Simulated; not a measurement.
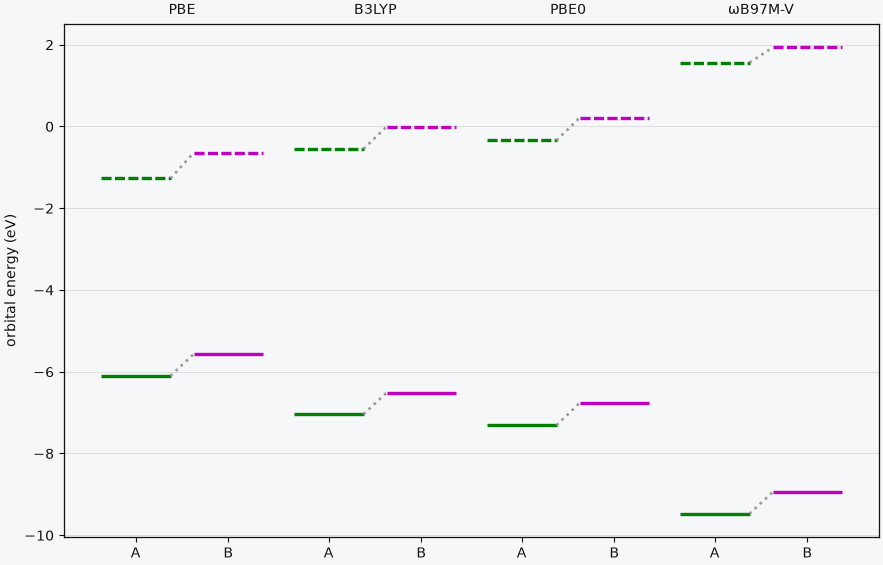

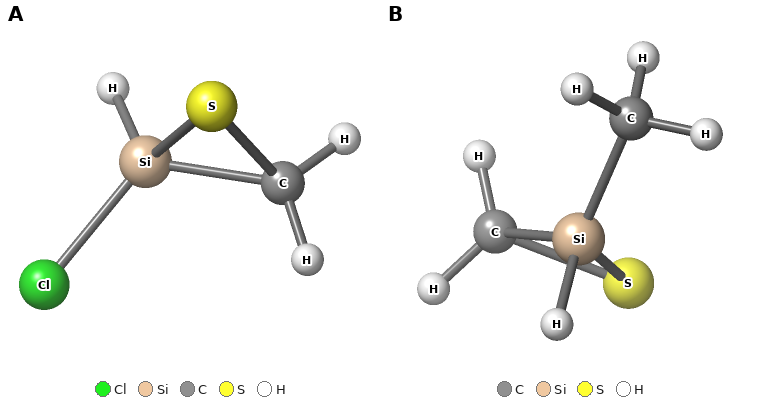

One change: A, CH₃ClSSi (SMILES Cl[Si@@H]1CS1), becomes B, C₂H₆SSi (SMILES C[Si@H]1CS1). Cl on Si is replaced by CH₃. HOMO (solid) and LUMO (dashed) computed in def2-TZVPP at PBE0-D4/def2-TZVP geometries, both minima by their frequencies, gas phase. Empty levels above zero depend strongly on the basis.

> What does the change do to HOMO and LUMO?

PBE: the HOMO rises by 0.53 eV, the LUMO rises by 0.63 eV, and the separation goes from 4.83 to 4.93 eV. B3LYP: the HOMO rises by 0.53 eV, the LUMO rises by 0.55 eV, and the separation goes from 6.49 to 6.51 eV. PBE0: the HOMO rises by 0.54 eV, the LUMO rises by 0.55 eV, and the separation goes from 6.97 to 6.98 eV. ωB97M-V: the HOMO rises by 0.53 eV, the LUMO rises by 0.37 eV, and the separation goes from 11.03 to 10.88 eV.

> Do the functionals agree on the effect?

They agree on the direction for both levels; the HOMO shift lies between 0.53 and 0.54 eV and the LUMO shift between 0.37 and 0.63 eV, while the separations themselves differ by up to 6.2 eV between functionals.
